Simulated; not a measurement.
```sh
dft run in.yaml --threads 2 --pin off --events-out ev --progress --plain --max-ram 4352MiB
```

```yaml
crystal:
  periodic: [false, false, false]
  atoms:
    - {symbol: C, position_ang: [-0.242010, 1.377825, -1.235306]}
    - {symbol: Si, position_ang: [-0.002575, 0.005973, 0.013185]}
    - {symbol: Si, position_ang: [0.668447, -1.908597, 0.616970]}
    - {symbol: B, position_ang: [-0.231198, -0.685394, 1.785256]}
    - {symbol: H, position_ang: [0.714589, 1.637849, -1.693009]}
    - {symbol: H, position_ang: [-0.664414, 2.261532, -0.754298]}
    - {symbol: H, position_ang: [-0.919163, 1.042453, -2.024166]}
    - {symbol: H, position_ang: [1.324046, -3.235265, 0.408527]}
    - {symbol: H, position_ang: [-0.647722, -0.496387, 2.882830]}
basis:
  gaussian: {orbitals: def2-TZVPP}
hamiltonian: {xc: {name: wB97M-V}}
```

What structure does this define?

Formula CH₅BSi₂. Its SMILES string is `C[Si]1=[SiH]B1`. Independent rings (smallest set): 1 of 3 members. Among its groups: Si–H bond, B–H bond. Coordination, clear cases only: 1 C tetrahedral.

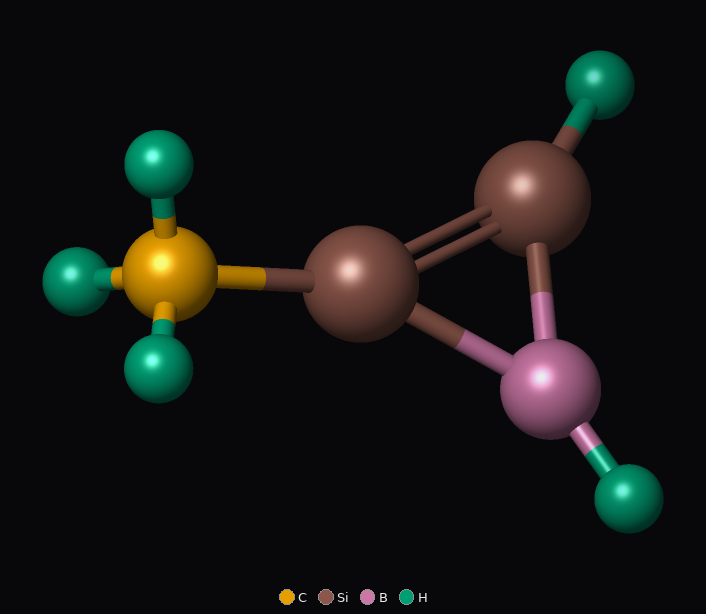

Cost: the wB97M-V/def2-TZVPP run behind this (9 atoms in its input) took 14 s of wall time on 2 threads of Arm Neoverse V1. The host was shared with other jobs. The program was a development build.
